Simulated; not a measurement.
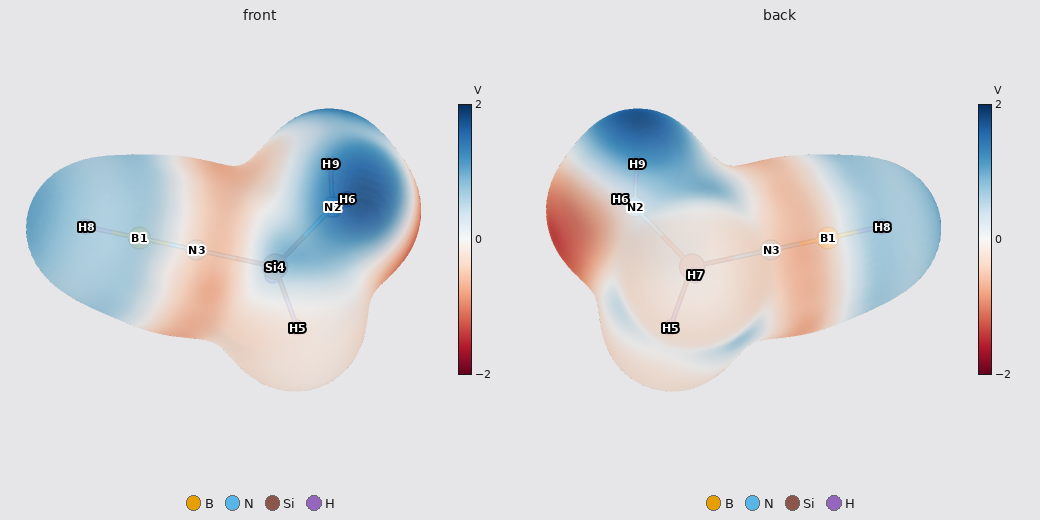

BH₅N₂Si (SMILES B=N[SiH2]N). The electrostatic potential painted on the density surface at 0.002 e/bohr³, seen from the front and from behind; red is negative and blue positive.

Geometry: PBE0-D3(BJ)/def2-SVP.

The calculation used isolated molecule in a Gaussian basis; Kohn-Sham density functional theory, functional PBE0.

Input file:

```
crystal:
  periodic: [false, false, false]
  atoms:
    - symbol: B
      position_ang: [-1.865286, -1.034733, -0.515330]
    - symbol: N
      position_ang: [1.661114, 0.941920, -0.460159]
    - symbol: "N"
      position_ang: [-0.620707, -0.885533, -0.522088]
    - symbol: Si
      position_ang: [1.098211, -0.685860, -0.532298]
    - symbol: H
      position_ang: [1.639728, -1.396976, 0.660293]
    - symbol: H
      position_ang: [1.551600, 1.467444, 0.400323]
    - symbol: H
      position_ang: [1.611117, -1.277576, -1.800369]
    - symbol: H
      position_ang: [-3.040801, -1.171500, -0.508619]
    - symbol: H
      position_ang: [1.532855, 1.547604, -1.263463]
basis:
  gaussian:
    orbitals: def2-TZVPD
output: {forces: true, orbitals: {seedname: orbitals}}
hamiltonian:
  xc: pbe0
```

Run with:

```sh
dft run input.yaml --threads 2 --pin off --max-ram 4350MiB --events-out events.jsonl --progress --plain --runs-dir runs
```

Q: Describe the electrostatic potential map.

A: The most negative region (about −1.3 V, or −30 kcal/mol for a unit charge) lies over N2, the most positive (about +1.8 V, or +42 kcal/mol for a unit charge) over H6 and H9. N2 is a likely acceptor of a hydrogen bond.

Q: How polar is the molecule by this calculation?

A: Its dipole moment is 1.81 D.

Cost: the run behind this (9 atoms in its input) took 3.9 s of wall time on 2 threads of AMD EPYC 7B13 (Zen 3). The host was shared, so the time is rough. The program was a development build.
